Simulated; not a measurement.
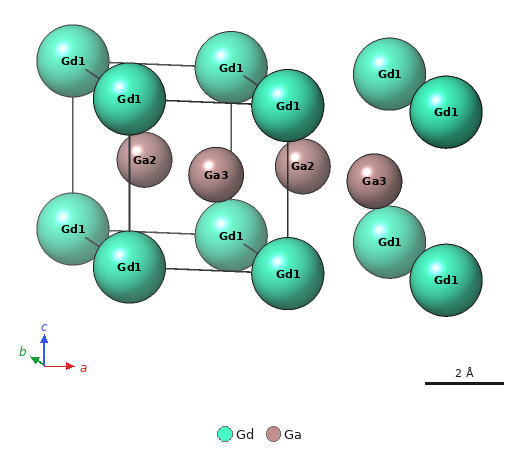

*The input geometry (spheres-only view of the cell of the calculation, repeated 2 × 1 × 1, seen slightly off an axis; atoms are numbered from 1 in the order of the input). An atom can appear more than once, as a periodic image.*

# Run report: GdGa2, geometry relaxation (part 1 of 2)

The run: geometry relaxation of GdGa2 (P6/mmm, 3 atoms in the cell). Method and program: DFT PBEsol, scalar-relativistic, plane waves, PAW, spin-polarised.

Figures and captions count atoms from 1; the log counts them from 0 in places.

Input file
```yaml
crystal:
  lattice:
    - [4.1145566602, 0.0, 0.0]
    - [-2.0572783301, 3.5633105931, 0.0]
    - [0.0, 0.0, 4.4550858587]
  atoms:
    - { symbol: Gd, position: [0.0, 0.0, 0.0], spin: 7.0 }
    - { symbol: Ga, position: [0.3333333333, 0.6666666667, 0.5] }
    - { symbol: Ga, position: [0.6666666667, 0.3333333333, 0.5] }
basis:
  ecutwfc: 420
  ecutrho_ratio: 4
kpoints:
  mp_grid: { grid: [10, 10, 8] }
hamiltonian:
  xc: pbesol
scf:
  occupations: { method: gaussian, width: 0.05 }
output:
  forces: true
  stress: true
  eigenvalues: true
  populations: true
magnetization:
  spin_polarized: true
relax:
  f_tol: 0.01
  max_steps: 60
  cell: { stress_tol: 0.04 }
```

Hardware: 4 threads of Arm Neoverse V2, 24 GiB of memory available, shared host.

Run as:
```bash
dft run input.yaml --threads 4 --pin off --max-ram 8192MiB --backend cpu --events-out ev --progress --plain --runs-dir out
```

The program's output
```
Gd: projections on atomic orbitals take those of the free atom [Kr 4d10] 4f7 5s2 5p6 5d1 6s2, of charge +0.00 (hamiltonian.pseudopotentials.projection_atoms); the dataset's partial waves leave at most 2.5e-4 of an orbital's norm unspanned inside its sphere
Engine: dft, aarch64-unknown-linux-gnu
Pseudopotentials: kind: paw
Pseudopotential: Gd, paw, valence charge 18, recommended cutoff 420 eV (normal), Gd.paw
Pseudopotential: Ga, paw, valence charge 13, recommended cutoff 420 eV (normal), Ga.paw
Functional definition: PBEsol
  exchange = pbesol_x
  correlation = pbesol_c
Crystal: 3 atoms, lattice volume = 65.318 Å³
Basis set: ecut = 420 eV, 1275 PW (Γ), exchange–correlation on 60×60×60 points (8 copies of the dense FFT grid, shifted against one another)
Bands: 31, of which v1, the nominal top of the filled ones, is band 22 counted from 1 (21 counted from 0)
Symmetry: 24 space group operations
Space group: P6/mmm (ITA 191), of the structure as read, at distance tolerance 4.0e-5 Å
Magnetic group: BNS 191.233 (UNI 1463), of the structure as read, at distance tolerance 4.0e-5 Å
k-points: 70 of 800
Non-local potential: Gd, projectors of the file, l = 0: 3, l = 1: 2, l = 2: 2, l = 3: 3
Non-local potential: Ga, projectors of the file, l = 0: 2, l = 1: 2, l = 2: 3, l = 3: 1
PAW form: soft (Blöchl's): semilocal exchange-correlation on the pseudo side does not see the compensation charge
PAW frozen core: Gd, regenerated for the run's functional, and the local potential with it (the file was generated under x = pbe(κ = 0.804, μ = 0.2195149727645171), c = pbe(β = 0.06672455060314922))
PAW frozen core: Ga, regenerated for the run's functional, and the local potential with it (the file was generated under x = pbe(κ = 0.804, μ = 0.2195149727645171), c = pbe(β = 0.06672455060314922))
PAW one-centre angular grid: Gd, 590 points (default); XC on 64 Gauss nodes
PAW one-centre angular grid: Ga, 590 points (default); XC on 64 Gauss nodes
Initial density: superposition of atomic densities (chi_scale 0.1, normalization cell, long waves kept (reshape's long-wave potential 0.00 eV rms))
Starting moments: Σ|m| = 7 μB on 1 of 3 sites
Initial wavefunctions: pseudopotential atomic-orbital guess
Functional: x = pbesol(κ = 0.804, μ = 0.12345679012345678), c = pbesol(β = 0.046)
iter 1 solved again at ethr=2.99e-3 eV; its pass at ethr=3.10e-3 eV (dr2=1.31e0 eV) is discarded
SCF iter   1: F=—  HF=-16716.560135 eV  |F-HF|=—  |Δ(HF+E_count)|=         —  Δρ=3.02e-2 (↑2.62e-2 ↓3.02e-2)  dr2=1.31e0  dr2_m=1.03e-1  M=7.005 μB ∫|m|=7.038 μB  β_m=0.30  ethr=2.99e-3  ⟨swp⟩=1.0  Hψ=22177  notcnv=0
Mixer restart at iter 1: flushing history
preconditioner: auto → Kerker (q_TF=auto, 2.554 Å⁻¹)  [metal: Δε(μ)=0.008 eV  Ē_g=12.602 eV  σ=0.050 eV  W_gap=0.09  n_scr=20 (ndim 8)  ℏωp=29.8 eV  f_vac=0.000  D(μ)=2.82/eV (n_scr^D=20)]
spin=Collinear: Kerker preconditioning applied to the charge; magnetization (m = ρ↑ − ρ↓) channel mixes plain (no charge-response kernel on spin).
SCF iter   2: F=—  HF=-16716.262205 eV  |F-HF|=—  |Δ(HF+E_count)|=   2.98e-1  Δρ=2.15e-2 (↑1.55e-2 ↓2.15e-2)  dr2=5.04e-1  dr2_m=7.04e-2  M=7.014 μB ∫|m|=7.056 μB  β_m=0.49  ethr=2.99e-3  ⟨swp⟩=2.0  Hψ=8118  notcnv=0
SCF iter   3: F=—  HF=-16716.256401 eV  |F-HF|=—  |Δ(HF+E_count)|=   5.80e-3  Δρ=1.22e-2 (↑7.06e-3 ↓1.22e-2)  dr2=1.25e-1  dr2_m=2.67e-2  M=7.046 μB ∫|m|=7.103 μB  β_m=0.64  ethr=1.14e-3  ⟨swp⟩=3.0  Hψ=8216  notcnv=0  defer=51
SCF iter   4: F=—  HF=-16716.322006 eV  |F-HF|=—  |Δ(HF+E_count)|=   6.56e-2  Δρ=4.58e-3 (↑2.44e-3 ↓4.58e-3)  dr2=3.16e-2  dr2_m=1.99e-3  M=7.111 μB ∫|m|=7.178 μB  β_m=0.82  ethr=2.85e-4  ⟨swp⟩=2.9  Hψ=9666  notcnv=0  defer=84
SCF iter   5: F=—  HF=-16716.324819 eV  |F-HF|=—  |Δ(HF+E_count)|=   2.81e-3  Δρ=1.19e-3 (↑1.19e-3 ↓7.56e-4)  dr2=1.29e-3  dr2_m=1.35e-4  M=7.141 μB ∫|m|=7.214 μB  β_m=0.73  ethr=7.18e-5  ⟨swp⟩=2.6  Hψ=9217  notcnv=0  defer=94
SCF iter   6: F=—  HF=-16716.323366 eV  |F-HF|=—  |Δ(HF+E_count)|=   1.45e-3  Δρ=3.82e-4 (↑3.50e-4 ↓3.82e-4)  dr2=4.18e-4  dr2_m=6.71e-6  M=7.146 μB ∫|m|=7.221 μB  β_m=0.75  ethr=2.94e-6  ⟨swp⟩=2.1  Hψ=8348  notcnv=0  defer=123
SCF iter   7: F=—  HF=-16716.323444 eV  |F-HF|=—  |Δ(HF+E_count)|=   7.86e-5  Δρ=1.72e-4 (↑1.27e-4 ↓1.72e-4)  dr2=5.17e-5  dr2_m=2.35e-6  M=7.144 μB ∫|m|=7.221 μB  β_m=0.87  ethr=9.51e-7  ⟨swp⟩=2.0  Hψ=7234  notcnv=0  defer=123
SCF iter   8: F=—  HF=-16716.323472 eV  |F-HF|=—  |Δ(HF+E_count)|=   2.79e-5  Δρ=4.88e-5 (↑4.31e-5 ↓4.88e-5)  dr2=7.90e-6  dr2_m=1.45e-7  M=7.144 μB ∫|m|=7.220 μB  β_m=0.94  ethr=1.17e-7  ⟨swp⟩=2.1  Hψ=7070  notcnv=0  defer=123
SCF iter   9: F=—  HF=-16716.323471 eV  |F-HF|=—  |Δ(HF+E_count)|=   9.50e-7  Δρ=7.80e-6 (↑7.19e-6 ↓7.80e-6)  dr2=3.13e-7  dr2_m=2.41e-9  M=7.144 μB ∫|m|=7.220 μB  β_m=0.97  ethr=1.79e-8  ⟨swp⟩=2.7  Hψ=7193  notcnv=0  defer=121
iter 10 did not close the SCF: its close was put off until two iterations running show no level that it waits for move by more than its bar (scf_convergence_deferred on its scf_iter line)
SCF iter  10: F=-16716.323471 eV  HF=-16716.323471 eV  |F-HF|=3.71e-8  |Δ(HF+E_count)|=   4.35e-8  Δρ=4.35e-6 (↑2.41e-6 ↓4.35e-6)  dr2=5.02e-8  dr2_m=1.08e-9  M=7.144 μB ∫|m|=7.220 μB  β_m=0.98  ethr=2.27e-10  ⟨swp⟩=5.9  Hψ=17779  notcnv=0
iter 11 did not close the SCF: its close was put off until two iterations running show no level that it waits for move by more than its bar (scf_convergence_deferred on its scf_iter line)
SCF iter  11: F=-16716.323471 eV  HF=-16716.323471 eV  |F-HF|=6.29e-9  |Δ(HF+E_count)|=   1.54e-8  Δρ=2.28e-6 (↑6.32e-7 ↓2.28e-6)  dr2=6.70e-9  dr2_m=5.54e-10  M=7.144 μB ∫|m|=7.220 μB  β_m=0.99  ethr=1.14e-10  ⟨swp⟩=2.3  Hψ=14230  notcnv=0
SCF iter  12: F=-16716.323471 eV  HF=-16716.323471 eV  |F-HF|=1.60e-10  |Δ(HF+E_count)|=   1.27e-9  Δρ=3.60e-7 (↑2.81e-7 ↓3.60e-7)  dr2=3.93e-10  dr2_m=7.04e-12  M=7.144 μB ∫|m|=7.220 μB  ethr=1.52e-11  ⟨swp⟩=1.1  Hψ=12262  notcnv=0
SCF 1 converged in 12 iterations: F = -16716.323471 eV  dr2 = 3.93e-10
  greatest PAW one-centre occupation: 0.998 electrons in one spin orbital (limit 2), on the Gd atom at site 0 (counted from 0), in its partial waves of l = 0
relax step   1: F+E_penalty+E_count = -16716.32347130 eV  Δ(F+E_penalty+E_count) = +0.000e0 eV  max|allowed force component| = 5.551e-17 eV/Å  Δτ_max = 0.0000 Å  P = -1.718 GPa  Ω = 65.318 Å³  (12 SCF iters, dr2 threshold 1.00e-7 eV, accepted)
Crystal: 3 atoms, lattice volume = 62.988 Å³
Basis set: ecut = 420 eV, 1191 PW (Γ), exchange–correlation on 60×60×60 points (8 copies of the dense FFT grid, shifted against one another)
Initial density: handed on by an earlier stage of this run
Starting moments: Σ|m| = 7 μB on 1 of 3 sites; this step starts from the density that it was given
Initial wavefunctions: those handed on with the density
iter 1 solved again at ethr=2.82e-5 eV; its pass at ethr=3.10e-3 eV (dr2=1.24e-2 eV) is discarded
SCF iter   1: F=—  HF=-16716.435867 eV  |F-HF|=—  |Δ(HF+E_count)|=         —  Δρ=9.17e-3 (↑7.58e-3 ↓9.17e-3)  dr2=1.28e-2  dr2_m=3.87e-2  M=7.164 μB ∫|m|=7.238 μB  β_m=0.30  ethr=2.82e-5  ⟨swp⟩=1.9  Hψ=28122  notcnv=0
preconditioner: auto → Kerker (q_TF=auto, 2.570 Å⁻¹)  [metal: Δε(μ)=0.008 eV  Ē_g=13.801 eV  σ=0.050 eV  W_gap=0.09  n_scr=20 (ndim 8)  ℏωp=30.3 eV  f_vac=0.000  D(μ)=1.64/eV (n_scr^D=8)]
spin=Collinear: Kerker preconditioning applied to the charge; magnetization (m = ρ↑ − ρ↓) channel mixes plain (no charge-response kernel on spin).
SCF iter   2: F=—  HF=-16716.442068 eV  |F-HF|=—  |Δ(HF+E_count)|=   6.20e-3  Δρ=6.62e-3 (↑5.60e-3 ↓6.62e-3)  dr2=7.30e-3  dr2_m=2.06e-2  M=7.160 μB ∫|m|=7.235 μB  β_m=0.65  ethr=2.82e-5  ⟨swp⟩=2.5  Hψ=6632  notcnv=0
SCF iter   3: F=—  HF=-16716.449833 eV  |F-HF|=—  |Δ(HF+E_count)|=   7.77e-3  Δρ=8.02e-4 (↑4.57e-4 ↓8.02e-4)  dr2=7.50e-4  dr2_m=8.65e-5  M=7.148 μB ∫|m|=7.226 μB  β_m=0.58  ethr=1.66e-5  ⟨swp⟩=2.0  Hψ=8602  notcnv=0
SCF iter   4: F=—  HF=-16716.449550 eV  |F-HF|=—  |Δ(HF+E_count)|=   2.83e-4  Δρ=2.14e-4 (↑2.14e-4 ↓2.14e-4)  dr2=8.07e-5  dr2_m=1.24e-5  M=7.145 μB ∫|m|=7.223 μB  β_m=0.79  ethr=1.71e-6  ⟨swp⟩=2.0  Hψ=7950  notcnv=0
SCF iter   5: F=—  HF=-16716.449575 eV  |F-HF|=—  |Δ(HF+E_count)|=   2.43e-5  Δρ=7.49e-5 (↑4.65e-5 ↓7.49e-5)  dr2=1.09e-5  dr2_m=9.56e-7  M=7.142 μB ∫|m|=7.219 μB  β_m=0.87  ethr=1.83e-7  ⟨swp⟩=2.0  Hψ=7256  notcnv=0
SCF iter   6: F=—  HF=-16716.449576 eV  |F-HF|=—  |Δ(HF+E_count)|=   1.40e-6  Δρ=2.77e-5 (↑1.95e-5 ↓2.77e-5)  dr2=1.44e-6  dr2_m=5.43e-8  M=7.141 μB ∫|m|=7.217 μB  β_m=0.89  ethr=2.49e-8  ⟨swp⟩=2.0  Hψ=7110  notcnv=0
SCF iter   7: F=—  HF=-16716.449576 eV  |F-HF|=—  |Δ(HF+E_count)|=   8.17e-8  Δρ=1.91e-5 (↑1.91e-5 ↓1.78e-5)  dr2=7.52e-7  dr2_m=1.58e-8  M=7.140 μB ∫|m|=7.217 μB  β_m=0.75  ethr=3.28e-9  ⟨swp⟩=2.6  Hψ=8518  notcnv=0
SCF iter   8: F=—  HF=-16716.449576 eV  |F-HF|=—  |Δ(HF+E_count)|=   3.79e-7  Δρ=5.41e-6 (↑4.74e-6 ↓5.41e-6)  dr2=5.87e-8  dr2_m=3.58e-9  M=7.140 μB ∫|m|=7.216 μB  β_m=0.88  ethr=1.71e-9  ⟨swp⟩=2.0  Hψ=7042  notcnv=0
SCF iter   9: F=-16716.449576 eV  HF=-16716.449576 eV  |F-HF|=3.41e-9  |Δ(HF+E_count)|=   8.53e-9  Δρ=3.14e-6 (↑1.38e-6 ↓3.14e-6)  dr2=5.75e-9  dr2_m=2.16e-9  M=7.140 μB ∫|m|=7.216 μB  ethr=1.33e-10  ⟨swp⟩=3.3  Hψ=18265  notcnv=0
SCF 2 converged in 9 iterations: F = -16716.449576 eV  dr2 = 5.75e-9
relax step   2: F+E_penalty+E_count = -16716.44957573 eV  Δ(F+E_penalty+E_count) = -1.261e-1 eV  max|allowed force component| = 2.220e-16 eV/Å  Δτ_max = 0.0000 Å  P = -0.378 GPa  Ω = 62.988 Å³  energy of the carried Pulay correction = +5.748e-4 eV  (9 SCF iters, dr2 threshold 3.00e-7 eV, accepted)
Crystal: 3 atoms, lattice volume = 61.425 Å³
Basis set: ecut = 420 eV, 1183 PW (Γ), exchange–correlation on 60×60×60 points (8 copies of the dense FFT grid, shifted against one another)
iter 1 solved again at ethr=2.44e-5 eV; its pass at ethr=3.10e-3 eV (dr2=1.07e-2 eV) is discarded
SCF iter   1: F=—  HF=-16716.471081 eV  |F-HF|=—  |Δ(HF+E_count)|=         —  Δρ=7.21e-3 (↑6.31e-3 ↓7.21e-3)  dr2=1.09e-2  dr2_m=2.44e-2  M=7.149 μB ∫|m|=7.234 μB  β_m=0.30  ethr=2.44e-5  ⟨swp⟩=2.1  Hψ=30307  notcnv=0
preconditioner: auto → Kerker (q_TF=auto, 2.581 Å⁻¹)  [metal: Δε(μ)=0.032 eV  Ē_g=13.895 eV  σ=0.050 eV  W_gap=0.33  n_scr=20 (ndim 8)  ℏωp=30.7 eV  f_vac=0.000  D(μ)=1.57/eV (n_scr^D=8)]
spin=Collinear: Kerker preconditioning applied to the charge; magnetization (m = ρ↑ − ρ↓) channel mixes plain (no charge-response kernel on spin).
SCF iter   2: F=—  HF=-16716.474890 eV  |F-HF|=—  |Δ(HF+E_count)|=   3.81e-3  Δρ=5.17e-3 (↑4.60e-3 ↓5.17e-3)  dr2=6.77e-3  dr2_m=1.26e-2  M=7.146 μB ∫|m|=7.232 μB  β_m=0.65  ethr=2.44e-5  ⟨swp⟩=2.0  Hψ=4910  notcnv=0
SCF iter   3: F=—  HF=-16716.479192 eV  |F-HF|=—  |Δ(HF+E_count)|=   4.30e-3  Δρ=5.22e-4 (↑3.42e-4 ↓5.22e-4)  dr2=4.22e-4  dr2_m=3.73e-5  M=7.137 μB ∫|m|=7.226 μB  β_m=0.57  ethr=1.54e-5  ⟨swp⟩=2.0  Hψ=8553  notcnv=0
SCF iter   4: F=—  HF=-16716.479009 eV  |F-HF|=—  |Δ(HF+E_count)|=   1.83e-4  Δρ=1.95e-4 (↑1.95e-4 ↓1.75e-4)  dr2=7.34e-5  dr2_m=7.29e-6  M=7.135 μB ∫|m|=7.224 μB  β_m=0.79  ethr=9.59e-7  ⟨swp⟩=2.7  Hψ=9194  notcnv=0
SCF iter   5: F=—  HF=-16716.479024 eV  |F-HF|=—  |Δ(HF+E_count)|=   1.50e-5  Δρ=6.21e-5 (↑4.43e-5 ↓6.21e-5)  dr2=1.08e-5  dr2_m=5.01e-7  M=7.134 μB ∫|m|=7.222 μB  β_m=0.83  ethr=1.67e-7  ⟨swp⟩=2.0  Hψ=6862  notcnv=0
SCF iter   6: F=—  HF=-16716.479024 eV  |F-HF|=—  |Δ(HF+E_count)|=   6.32e-8  Δρ=4.00e-5 (↑3.04e-5 ↓4.00e-5)  dr2=2.76e-6  dr2_m=6.65e-8  M=7.133 μB ∫|m|=7.222 μB  β_m=0.81  ethr=2.46e-8  ⟨swp⟩=2.0  Hψ=7218  notcnv=0
SCF iter   7: F=—  HF=-16716.479024 eV  |F-HF|=—  |Δ(HF+E_count)|=   5.96e-8  Δρ=1.67e-5 (↑1.35e-5 ↓1.67e-5)  dr2=5.16e-7  dr2_m=4.34e-8  M=7.133 μB ∫|m|=7.222 μB  β_m=0.81  ethr=6.26e-9  ⟨swp⟩=2.5  Hψ=7728  notcnv=0
SCF iter   8: F=-16716.479024 eV  HF=-16716.479024 eV  |F-HF|=9.94e-8  |Δ(HF+E_count)|=   3.38e-7  Δρ=6.05e-6 (↑4.73e-6 ↓6.05e-6)  dr2=1.10e-7  dr2_m=3.23e-9  M=7.133 μB ∫|m|=7.222 μB  ethr=6.82e-10  ⟨swp⟩=4.1  Hψ=20847  notcnv=0
SCF 3 converged in 8 iterations: F = -16716.479024 eV  dr2 = 1.10e-7
relax step   3: F+E_penalty+E_count = -16716.47902382 eV  Δ(F+E_penalty+E_count) = -2.945e-2 eV  max|allowed force component| = 7.401e-17 eV/Å  Δτ_max = 0.0000 Å  P = +0.563 GPa  Ω = 61.425 Å³  energy of the carried Pulay correction = +9.708e-4 eV  (8 SCF iters, dr2 threshold 3.00e-7 eV, accepted)
Crystal: 3 atoms, lattice volume = 61.791 Å³
iter 1 solved again at ethr=6.68e-7 eV; its pass at ethr=3.10e-3 eV (dr2=2.94e-4 eV) is discarded
SCF iter   1: F=—  HF=-16716.479530 eV  |F-HF|=—  |Δ(HF+E_count)|=         —  Δρ=9.99e-4 (↑6.60e-4 ↓9.99e-4)  dr2=1.40e-4  dr2_m=3.63e-4  M=7.130 μB ∫|m|=7.219 μB  β_m=0.65  ethr=6.68e-7  ⟨swp⟩=3.0  Hψ=24068  notcnv=0
preconditioner: auto → Kerker (q_TF=auto, 2.578 Å⁻¹)  [metal: Δε(μ)=0.025 eV  Ē_g=13.949 eV  σ=0.050 eV  W_gap=0.27  n_scr=20 (ndim 8)  ℏωp=30.6 eV  f_vac=0.000  D(μ)=1.62/eV (n_scr^D=8)]
spin=Collinear: Kerker preconditioning applied to the charge; magnetization (m = ρ↑ − ρ↓) channel mixes plain (no charge-response kernel on spin).
SCF iter   2: F=—  HF=-16716.479621 eV  |F-HF|=—  |Δ(HF+E_count)|=   9.07e-5  Δρ=3.76e-4 (↑3.46e-4 ↓3.76e-4)  dr2=1.06e-5  dr2_m=7.19e-5  M=7.131 μB ∫|m|=7.220 μB  β_m=0.63  ethr=3.19e-7  ⟨swp⟩=2.0  Hψ=7611  notcnv=0
SCF iter   3: F=—  HF=-16716.479638 eV  |F-HF|=—  |Δ(HF+E_count)|=   1.65e-5  Δρ=1.34e-4 (↑5.97e-5 ↓1.34e-4)  dr2=9.80e-6  dr2_m=3.65e-6  M=7.132 μB ∫|m|=7.220 μB  β_m=0.58  ethr=2.42e-8  ⟨swp⟩=2.5  Hψ=7828  notcnv=0
SCF iter   4: F=—  HF=-16716.479634 eV  |F-HF|=—  |Δ(HF+E_count)|=   3.46e-6  Δρ=2.19e-5 (↑2.19e-5 ↓2.14e-5)  dr2=3.83e-7  dr2_m=9.84e-8  M=7.133 μB ∫|m|=7.221 μB  β_m=0.79  ethr=2.23e-8  ⟨swp⟩=2.6  Hψ=7748  notcnv=0
SCF iter   5: F=-16716.479635 eV  HF=-16716.479635 eV  |F-HF|=2.89e-8  |Δ(HF+E_count)|=   7.43e-7  Δρ=1.27e-5 (↑5.37e-6 ↓1.27e-5)  dr2=1.01e-7  dr2_m=2.19e-8  M=7.133 μB ∫|m|=7.221 μB  ethr=6.82e-10  ⟨swp⟩=4.5  Hψ=21981  notcnv=0
SCF 4 converged in 5 iterations: F = -16716.479635 eV  dr2 = 1.01e-7
relax step   4: F+E_penalty+E_count = -16716.47963488 eV  Δ(F+E_penalty+E_count) = -6.111e-4 eV  max|allowed force component| = 7.401e-17 eV/Å  Δτ_max = 0.0000 Å  P = +0.070 GPa  Ω = 61.791 Å³  energy of the carried Pulay correction = +8.742e-4 eV  (5 SCF iters, dr2 threshold 3.00e-7 eV, accepted)
Crystal: 3 atoms, lattice volume = 61.831 Å³
iter 1 solved again at ethr=1.15e-8 eV; its pass at ethr=3.10e-3 eV (dr2=5.04e-6 eV) is discarded
```

The PBEsol cell relaxation behind this (3 atoms in its input) took 35 s of wall time on 4 threads of Arm Neoverse V2. The machine was shared with other jobs. The program was a development build.
